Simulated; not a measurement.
# CdH2Se2 (built on the sites of a database entry of CdH2O2): cost and accuracy of phonon frequencies, part 2 of 4

Aim: how much do the phonons of CdH2Se2 (built on the sites of a database entry of CdH2O2) hang on the functional and the potentials, and what does each cost?

DFT PBEsol, scalar-relativistic, plane waves, PAW (the session's first sound run).

So far. Step 4 (Relaxing to small forces for the phonons): The largest force component left is 0.32 meV/Å and the pressure is -0.001 GPa, within the tolerances set. The cell now holds 19.10 Å³/atom.

The structure was built from a prototype and need not be the compound's stable phase.

**5. Phonons at this level, cutoff 420 eV, task phonons by linear response**

Phonons at the base level, against which the other rungs are read.

input.yaml

```yaml
crystal:
  lattice:
    - [4.3232027255, 3.0369e-06, 0.0]
    - [-2.1616039927, 3.7440018675, 0.0]
    - [0.0, 0.0, 5.8999755183]
  atoms:
    - { symbol: Cd, position: [0.0, 0.0, 0.0] }
    - { symbol: H, position: [0.6666666667, 0.3333333333, 0.5300719403] }
    - { symbol: H, position: [0.3333333333, 0.6666666667, 0.4699280597] }
    - { symbol: Se, position: [0.6666666667, 0.3333333333, 0.7823062573] }
    - { symbol: Se, position: [0.3333333333, 0.6666666667, 0.2176937427] }
kpoints:
  mp_grid: { grid: [6, 6, 4] }
hamiltonian:
  xc: pbesol
scf:
  occupations: { method: fixed }
output:
  eigenvalues: true
phonons:
  method: dfpt
  dielectric: true
  rigid_motions: translations
```

Command:

```console
$ dft run input.yaml --threads 8 --pin off --max-ram 14336MiB --backend cpu --events-out ev --progress --plain --runs-dir out
```

Numbers of over 12 decimals in the logs are rounded to 6 here.

The program printed:

```text
[...]
Crystal: 5 atoms, lattice volume = 95.498 Å³
Basis set: ecut = 420 eV, 1873 PW (Γ), exchange–correlation on 60×60×80 points (8 copies of the dense FFT grid, shifted against one another)
Bands: 33, of which v1, the nominal top of the filled ones, is band 27 counted from 1 (26 counted from 0)
Symmetry: 12 space group operations
k-points: 47 of 144 (irreducible under 2 space group operations, time reversal used)
[...]
SCF iter   1: F=—  HF=-19064.452465 eV  |F-HF|=—  |Δ(HF+E_count)|=         —  Δρ=5.37e-3  dr2=2.35e-2  ethr=1.77e-3  ⟨swp⟩=4.8  Hψ=5125  notcnv=0  defer=176
[...]
SCF iter  10: F=-19064.445854 eV  HF=-19064.445854 eV  |F-HF|=1.82e-11  |Δ(HF+E_count)|=   1.15e-9  Δρ=2.07e-7  dr2=4.74e-11  ethr=1.00e-12  ⟨swp⟩=12.9  Hψ=9820  notcnv=0
SCF 1 converged in 10 iterations: F = -19064.445854 eV  dr2 = 4.74e-11
  Residual-converged pass: ⟨swp⟩=1.2  Hψ=1753  notcnv=0  max |occ|·‖R‖ = 7.0e-9 eV (tolerance 1.0e-8 eV)  dr2=4.74e-11  dr2_onsite=5.72e-12  max |Δocc| = 0.0e0
[...]
DFPT response loops at Γ: preconditioner auto → Resta (q_TF=auto, 2.481 Å⁻¹)  ε∞=8.1 (no band partly filled); β = 1.00, the filter's whole step (`scf.mixing.beta` (0.50) is not read by the response loops at its default; to damp them type it under 1.00, their step now; it binds the ground state too); Broyden in place of MSR1
── the response to a field inside a basis, on 10×10×6 k-points: an SCF that follows is theirs, and a resumed run solves both again ──
Bands: 28, of which v1, the nominal top of the filled ones, is band 27 counted from 1 (26 counted from 0)
k-points: 165 of 600 (irreducible under 4 space group operations)
[...]
Eigensolver: Dense (165 Hₖ)
SCF iter   1: F=—  HF=-19064.426441 eV  |F-HF|=—  |Δ(HF+E_count)|=         —  Δρ=1.94e-4  dr2=1.38e-5  ethr=1.00e-1
[...]
SCF iter   4: F=-19064.426449 eV  HF=-19064.426448 eV  |F-HF|=6.95e-8  |Δ(HF+E_count)|=   1.66e-7  Δρ=6.66e-6  dr2=6.72e-8  ethr=8.25e-10
SCF 1 converged in 4 iterations: F = -19064.426449 eV  dr2 = 6.72e-8
[...]
WARN: field response: ε∞ stands inside a basis, on 10×10×6 points; the force constants stand on the 6×6×4 k-mesh, whose period is 9.99 times the interband length at k = (0.0000, 0.0000, 0.0000), direct gap 1.625 eV, under 14: take them and everything formed from them as unconverged, and compare with a denser kpoints.mp_grid
SCF converged after 10 iterations
Free energy (F): -19064.445854 eV
[...]
Internal energy: -19064.445854 eV  (E = F + TS)
E sigma→0 (E₀):  -19064.445854 eV
Fermi energy:    6.113097 eV
[...]
--- Band table (eV; the first three rows and the last of 47) ---
  k-point 0: bands = [... 23 lower, 5.3302, 5.3302, 5.4098, 5.4098, 7.0347, 8.3233, 11.7299, 12.0499, ... 2 higher]
  k-point 1: bands = [... 23 lower, 5.2169, 5.2169, 5.5529, 5.5529, 7.6015, 8.7030, 11.2308, 11.7477, ... 2 higher]
  k-point 2: bands = [... 23 lower, 5.1642, 5.1642, 5.6359, 5.6359, 8.4692, 9.2109, 9.8648, 11.5132, ... 2 higher]
  k-point 46: bands = [... 23 lower, 2.3687, 3.7756, 4.5096, 5.2973, 9.2746, 10.2381, 10.5520, 12.0891, ... 2 higher]
--- Phonons (Γ-DFPT): 6 representative perturbations + reference, on 47 of 144 k-points (Σ response iterations 24) ---
  k mesh reduced under 2 symmetry operations, with k and −k counted as one. Each operation leaves every solved perturbation unchanged. A smaller set is not considered because the run solves the response to a homogeneous field
  ASR residual: 3.494e-5 → 0.000e0 eV/Å²; symmetrization residual: 4.350e-4 eV/Å²
  ASR residual per site (eV/Å²): 3.49e-5 2.84e-5 2.84e-5 1.67e-5 1.67e-5
  Γ frequencies (cm⁻¹): 0.00 0.00 0.00 45.62 45.62 89.27 89.27 114.87 144.33 213.09 213.09 427.13 427.13 2238.64 2241.30
  ε∞ (high-frequency dielectric tensor):
        6.801483     0.000000     0.000000
       -0.000000     6.801483     0.000000
        0.000000     0.000000     5.112077
  ε⁰ (static dielectric tensor: ions relaxed, cell fixed):
       39.567680    -0.000000     0.000000
       -0.000000    39.567680    -0.000000
        0.000000    -0.000000     6.916973
  ε⁰ − ε∞ (ionic part):
       32.766197    -0.000000     0.000000
       -0.000000    32.766197    -0.000000
        0.000000    -0.000000     1.804896
  softest optical mode at Γ: 45.62 cm⁻¹; the repairs (sum rule, projections) moved no ω² at Γ by more than (42.05 cm⁻¹)²
  Born effective charges Z* (e; rows j = field, columns β = displacement):
    site 0:
         2.98905   -0.00000    0.00000
         0.00000    2.98905    0.00000
         0.00000    0.00000    1.74030
    site 1:
        -0.08961   -0.00000    0.00000
        -0.00000   -0.08961   -0.00000
         0.00000   -0.00000    0.11801
    site 2:
        -0.08961   -0.00000    0.00000
        -0.00000   -0.08961   -0.00000
         0.00000   -0.00000    0.11801
    site 3:
        -1.40492    0.00000   -0.00000
        -0.00000   -1.40492   -0.00000
        -0.00000   -0.00000   -0.98816
    site 4:
        -1.40492    0.00000   -0.00000
         0.00000   -1.40492   -0.00000
        -0.00000   -0.00000   -0.98816
  Z* charge neutrality: 1.962e-3 e pre-enforcement
  solved inside a basis spanned on kpoints, on 10×10×6 k-points, its susceptibility summed on 14×14×8: ε∞ is read to err by 2.5e-2, Z* by 2.3e-2 e (field_mesh: kpoints solves on kpoints); Z* is corrected for what the basis lacks
  optical modes at Γ without the LO–TO term, one row a degenerate level:
      ω (cm⁻¹)  modes    IR ((D/Å)²/amu)
         45.62      2             6.0775
         89.27      2             0.0000
        114.87      1             1.0643
        144.33      1             0.0000
        213.09      2             0.6314
        427.13      2             0.0000
       2238.64      1             0.7653
       2241.30      1             0.0000
  optical modes at Γ + LO–TO along q̂ = [1.0000, 0.0000, 0.0000]:
      ω (cm⁻¹)  modes    IR ((D/Å)²/amu)
         45.62      1             3.0387
         89.27      2             0.0000
        108.45      1             2.8354
        114.87      1             1.0643
        144.33      1             0.0000
        213.09      1             0.3157
        216.20      1             0.5190
        427.13      2             0.0000
[...]
optical modes at Γ + LO–TO along q̂ = [0.0000, 1.0000, 0.0000]:
      ω (cm⁻¹)  modes    IR ((D/Å)²/amu)
[...]
216.20      1             0.5190
        427.13      2             0.0000
       2238.64      1             0.7653
       2241.30      1             0.0000
  optical modes at Γ + LO–TO along q̂ = [0.0000, 0.0000, 1.0000]:
      ω (cm⁻¹)  modes    IR ((D/Å)²/amu)
         45.62      2             6.0775
         89.27      2             0.0000
        133.57      1             1.0628
        144.33      1             0.0000
        213.09      2             0.6314
        427.13      2             0.0000
       2239.38      1             0.7667
       2241.30      1             0.0000
```

Elapsed: 46 s, on 8 threads of Arm Neoverse V2, shared host; peak memory 1.6 GiB.

Reading the cycles: dr2 is the Hartree energy of the density residual (eV), the measure of convergence; HF is the Harris–Foulkes estimate of the energy, which meets the free energy F at convergence.

Numbers from this step:

- sum-rule residual before enforcement: 3.49e-5 eV/Å²
- miss of the charge sum rule: 0.001962 e
- estimated error of the dielectric tensor: 0.02487
- estimated error of the Born charges: 0.02309 e
- point group: -3m
- highest optical mode at the zone centre (no LO-TO term): 2241 cm⁻¹
- lowest optical zone-centre mode: 45.62 cm⁻¹
- mean high-frequency dielectric constant: 6.238
- largest Born charge (third of the trace): 2.573 e
- mean static dielectric constant: 28.68
- top of the zone-centre spectrum with the field: 2241 cm⁻¹

Without the LO-TO term. Patterns of degenerate modes are one choice out of their space. The modes at Γ (shares of kinetic energy by element, %):

| mode | frequency (cm⁻¹) | symmetry | Cd % | H % | Se % |
| --- | --- | --- | --- | --- | --- |
| 1 | 0.0 | acoustic | 41 | 1 | 58 |
| 2 | 0.0 | acoustic | 41 | 1 | 58 |
| 3 | 0.0 | acoustic | 41 | 1 | 58 |
| 4 | 45.6 | Eu | 41 | 36 | 22 |
| 5 | 45.6 | Eu | 41 | 36 | 22 |
| 6 | 89.3 | Eg | 0 | 2 | 98 |
| 7 | 89.3 | Eg | 0 | 2 | 98 |
| 8 | 114.9 | A2u | 59 | 0 | 41 |
| 9 | 144.3 | A1g | 0 | 1 | 99 |
| 10 | 213.1 | Eu | 18 | 63 | 20 |
| 11 | 213.1 | Eu | 18 | 63 | 20 |
| 12 | 427.1 | Eg | 0 | 98 | 2 |
| 13 | 427.1 | Eg | 0 | 98 | 2 |
| 14 | 2238.6 | A2u | 0 | 99 | 1 |
| 15 | 2241.3 | A1g | 0 | 99 | 1 |

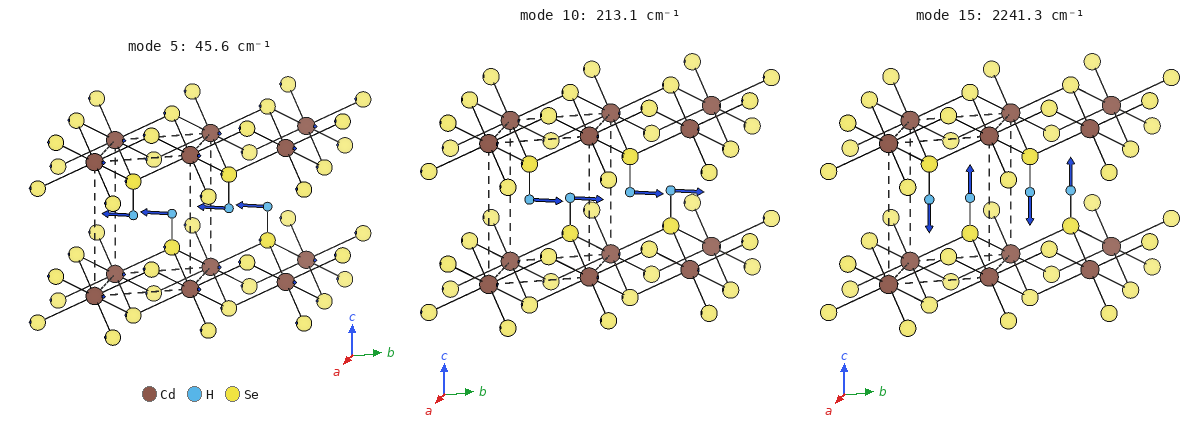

Displacement patterns of modes 5, 10 and 15 at Γ; arrows are exaggerated. 1×2×1 cells are drawn. Some periodic images of atoms are drawn too.

Optical modes at the zone centre, without and with the macroscopic field of the longitudinal modes; each column is sorted by frequency, so a row need not hold one and the same mode. Modes with and without the field, by row:

| rank among optical modes | no field (cm⁻¹) | q along (1, 0, 0) (cm⁻¹) | q along (0, 0, 1) (cm⁻¹) |
| --- | --- | --- | --- |
| 1 | 45.6 | 45.6 | 45.6 |
| 2 | 45.6 | 89.3 | 45.6 |
| 3 | 89.3 | 89.3 | 89.3 |
| 4 | 89.3 | 108.5 | 89.3 |
| 5 | 114.9 | 114.9 | 133.6 |
| 6 | 144.3 | 144.3 | 144.3 |
| 7 | 213.1 | 213.1 | 213.1 |
| 8 | 213.1 | 216.2 | 213.1 |
| 9 | 427.1 | 427.1 | 427.1 |
| 10 | 427.1 | 427.1 | 427.1 |
| 11 | 2239 | 2239 | 2239 |
| 12 | 2241 | 2241 | 2241 |

High-frequency dielectric tensor:

```
6.80 0.00 0.00
0.00 6.80 0.00
0.00 0.00 5.11
```

Born charge (rows field, columns displacement) (e), principal values of the symmetric part by kind of site:

| atom | atoms with these values | low | middle | high | mean |
| --- | --- | --- | --- | --- | --- |
| Cd1 | 1 | 1.74 | 2.99 | 2.99 | 2.57 |
| H2 | 2 | -0.09 | -0.09 | 0.12 | -0.02 |
| Se4 | 2 | -1.40 | -1.40 | -0.99 | -1.27 |

In full for H2:

```
-0.09  0.00  0.00
 0.00 -0.09  0.00
 0.00  0.00  0.12
```

Transverse modes. Lines of the infrared spectrum (strongest = 100):

| position (cm⁻¹) | label | relative intensity |
| --- | --- | --- |
| 46 | Eu | 100 |
| 89 | Eg | 0.0 |
| 115 | A2u | 18 |
| 144 | A1g | 0.0 |
| 213 | Eu | 10 |
| 427 | Eg | 0.0 |
| 2239 | A2u | 13 |
| 2241 | A1g | 0.0 |

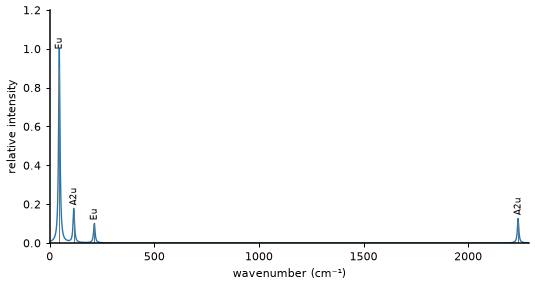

The infrared spectrum, broadened with Lorentzians of width 8 cm⁻¹; bars mark the lines.

Acoustic zeros apart, the lowest mode solved is real, 45.6 cm⁻¹.

The log warns of the k mesh: “the force constants stand on the 6×6×4 k-mesh, whose period is 9.99 times the interband length at k = (0.0000, 0.0000, 0.0000), direct gap 1.625 eV, under 14: take them and everything formed from them as unconverged”.

**6. Relaxation at the next level, cutoff 420 eV, level LDA, PAW**

LDA is the simplest rung. It overbinds, so a smaller cell is to be expected. The cell is relaxed at this level first, starting from the base cell; the level goes from PBEsol, PAW to LDA, PAW.

This step: DFT LDA, scalar-relativistic, plane waves, PAW.

input.yaml: that of step 5 with these lines changed.

```diff
@@ -14,3 +14,3 @@
 hamiltonian:
-  xc: pbesol
+  xc: lda
 scf:
@@ -18,6 +18,9 @@
 output:
+  forces: true
+  stress: true
   eigenvalues: true
-phonons:
-  method: dfpt
-  dielectric: true
-  rigid_motions: translations
+relax:
+  adjacent_minimum: "off"
+  f_tol: 0.001
+  max_steps: 60
+  cell: { stress_tol: 0.01 }
```

The program printed:

```text
[...]
Crystal: 5 atoms, lattice volume = 95.498 Å³
Basis set: ecut = 420 eV, 1873 PW (Γ)
Bands: 33, of which v1, the nominal top of the filled ones, is band 27 counted from 1 (26 counted from 0)
Symmetry: 12 space group operations
[...]
k-points: 24 of 144
[...]
- [4.262072, 2.9939106056085916e-6, -4.3168764406472684e-18]
    - [-2.131038, 3.691061, -1.1793964969540402e-17]
    - [-5.891326445192188e-18, -2.198685317546107e-17, 5.665015]
  atoms:
    - { symbol: Cd, position: [0, 0, 0] }
    - { symbol: H, position: [0.666667, 0.333333, 0.511171] }
    - { symbol: H, position: [0.333333, 0.666667, 0.488829] }
    - { symbol: Se, position: [0.666667, 0.333333, 0.774099] }
    - { symbol: Se, position: [0.333333, 0.666667, 0.225901] }
[key lines of the parts left out:]
SCF converged after 5 iterations
Free energy (F): -18916.246779 eV
Fermi energy:    6.871333 eV
P = ⅓ Tr σ = -0.0010 GPa (-0.010 kbar)
```

It took 5.9 s on 8 threads; peak memory 0.48 GiB; 37 s of CPU time.

Step by step:

| step | energy less that of the first step (eV) | largest force component (eV/Å) | pressure (GPa) | volume (Å³) |
| --- | --- | --- | --- | --- |
| 1 | 0.0000 | 0.1297 | -1.63 | 95.50 |
| 2 | -0.0158 | 0.2430 | 1.46 | 88.34 |
| 3 | -0.0161 | 0.2554 | -0.05 | 87.89 |
| 4 | -0.0302 | 0.0087 | -0.17 | 90.08 |
| 5 | -0.0314 | 0.0078 | 0.06 | 89.34 |
| 6 | -0.0316 | 0.0090 | -0.02 | 89.22 |
| 7 | -0.0316 | 0.0005 | 0.00 | 89.18 |
| 8* | -0.0295 | 0.0016 | -0.01 | 89.18 |
| 9 | -0.0296 | 0.0003 | 0.00 | 89.12 |
| 10* | -0.0295 | 0.0004 | 0.00 | 89.12 |

Relaxation steps marked * repeat the geometry before them on a plane-wave basis chosen anew for their cell, so energy and pressure can jump there.

The run keeps the 12 symmetry operations that it works with, so distortions that break them were not tested.

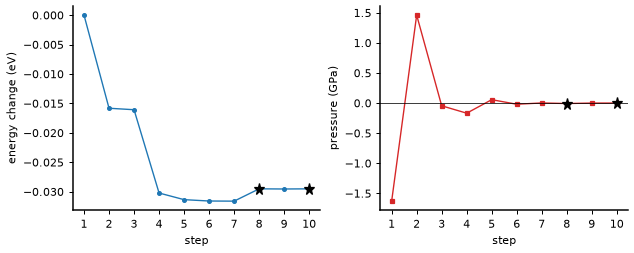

Energy and pressure along the relaxation. Stars mark steps on a basis chosen anew.

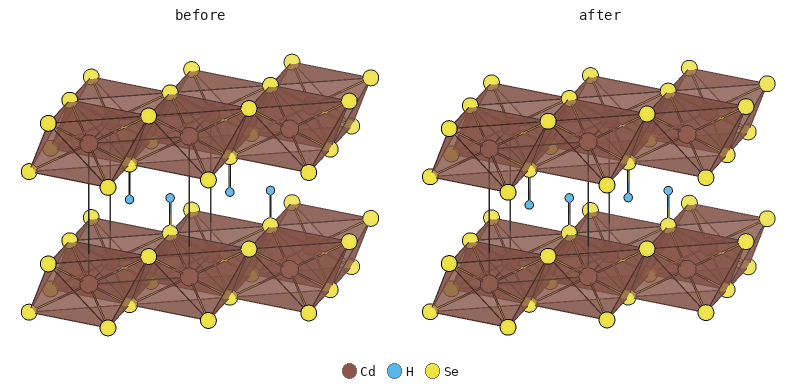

Before and after, at one scale.

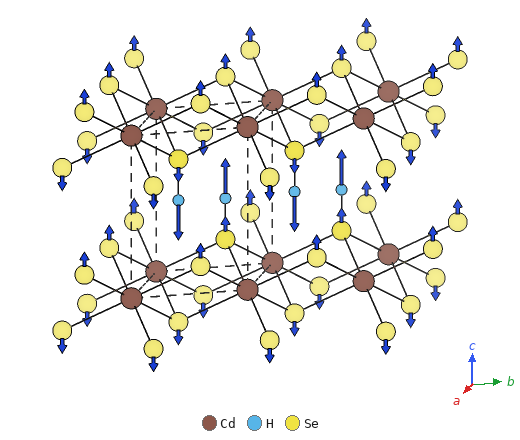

Displacements in the relaxation, exaggerated, measured against the changing cell; the longest in the cell stands for 0.11 Å. 1×2×1 cells are drawn. Some periodic images of atoms are drawn too.

| conventional cell, symmetrised | before | after | change |
| --- | --- | --- | --- |
| a (Å) | 4.323 | 4.262 | -1.4 % |
| b (Å) | 4.323 | 4.262 | -1.4 % |
| c (Å) | 5.900 | 5.665 | -4.0 % |
| volume (Å³/atom) | 19.10 | 17.82 | -6.7 % |

The atoms that moved most (Å, as changes of fractional coordinates times the final cell):

| atom | dx | dy | dz | length |
| --- | --- | --- | --- | --- |
| H2 | 0.000 | 0.000 | -0.107 | 0.107 |
| H3 | 0.000 | 0.000 | 0.107 | 0.107 |
| Se5 | 0.000 | 0.000 | 0.046 | 0.046 |
| Se4 | 0.000 | 0.000 | -0.046 | 0.046 |

Numbers from this step:

| Property | Result |
| --- | --- |
| pressure | -9.95e-4 GPa |
| gap on the k-mesh | 0.8389 eV |
| volume per atom | 17.82 Å³ |
| direct gap on mesh | 1.672 eV |

The volume is 17.82 Å³/atom, -6.7 % against the base level.

The cell shrank by 6.7 % in volume. From the first step to the last the energy fell by 0.030 eV, across changes of basis, and the largest move was 0.11 Å (H2 and 1 other atom alike).

**7. Phonons at this level, cutoff 420 eV, task phonons by linear response (run 2)**

Phonons at this level's own cell.

input.yaml

```yaml
crystal:
  lattice:
    - [4.262071724, 2.9939e-06, 0.0]
    - [-2.1310384548, 3.6910608888, 0.0]
    - [0.0, 0.0, 5.6650146444]
  atoms:
    - { symbol: Cd, position: [0.0, 0.0, 0.0] }
    - { symbol: H, position: [0.6666666667, 0.3333333333, 0.5111705796] }
    - { symbol: H, position: [0.3333333333, 0.6666666667, 0.4888294204] }
    - { symbol: Se, position: [0.6666666667, 0.3333333333, 0.7740988398] }
    - { symbol: Se, position: [0.3333333333, 0.6666666667, 0.2259011602] }
kpoints:
  mp_grid: { grid: [6, 6, 4] }
hamiltonian:
  xc: lda
scf:
  occupations: { method: fixed }
output:
  eigenvalues: true
phonons:
  method: dfpt
  dielectric: true
  rigid_motions: translations
```

The program printed:

```text
[...]
Crystal: 5 atoms, lattice volume = 89.120 Å³
Basis set: ecut = 420 eV, 1741 PW (Γ), exchange–correlation on 60×60×80 points (8 copies of the dense FFT grid, shifted against one another)
Bands: 33, of which v1, the nominal top of the filled ones, is band 27 counted from 1 (26 counted from 0)
Symmetry: 12 space group operations
k-points: 47 of 144 (irreducible under 2 space group operations, time reversal used)
[...]
ω (cm⁻¹)  modes    IR ((D/Å)²/amu)
[...]
optical modes at Γ + LO–TO along q̂ = [0.0000, 1.0000, 0.0000]:
      ω (cm⁻¹)  modes    IR ((D/Å)²/amu)
[...]
optical modes at Γ + LO–TO along q̂ = [0.0000, 0.0000, 1.0000]:
      ω (cm⁻¹)  modes    IR ((D/Å)²/amu)
[...]
174.80      2             3.8970
        437.32      2             0.0000
       2213.74      1             2.6991
       2216.05      1             0.0000
[key lines of the parts left out:]
SCF converged after 10 iterations
Free energy (F): -18916.246780 eV
Fermi energy:    6.871334 eV
```

Wall time 42 s (8 threads); peak memory 1.6 GiB; 5.1 min of CPU time.

The highest optical mode at the zone centre (no LO-TO term) is 2216.1 cm⁻¹, -25.2 cm⁻¹ against the base run, at a volume -6.7 % from the base. Acoustic zeros apart, the lowest mode solved is imaginary, 84.9i cm⁻¹, so the energy falls along it.

The log warns of the k mesh: “the force constants stand on the 6×6×4 k-mesh, whose period is 9.82 times the interband length at k = (0.0000, 0.0000, 0.0000), direct gap 1.672 eV, under 14: take them and everything formed from them as unconverged”.

(Continued in part 3 of 4.)

[Logs are printed without paths, hosts, clocks, repeated set-up lines and the standing remarks that a program may print on its own settings, such as how far it seeks lower states.]

[Hosts, paths, dates, database ids (printed as entryN), source tags and the programs' standing remarks are cut or masked in the printed files.]
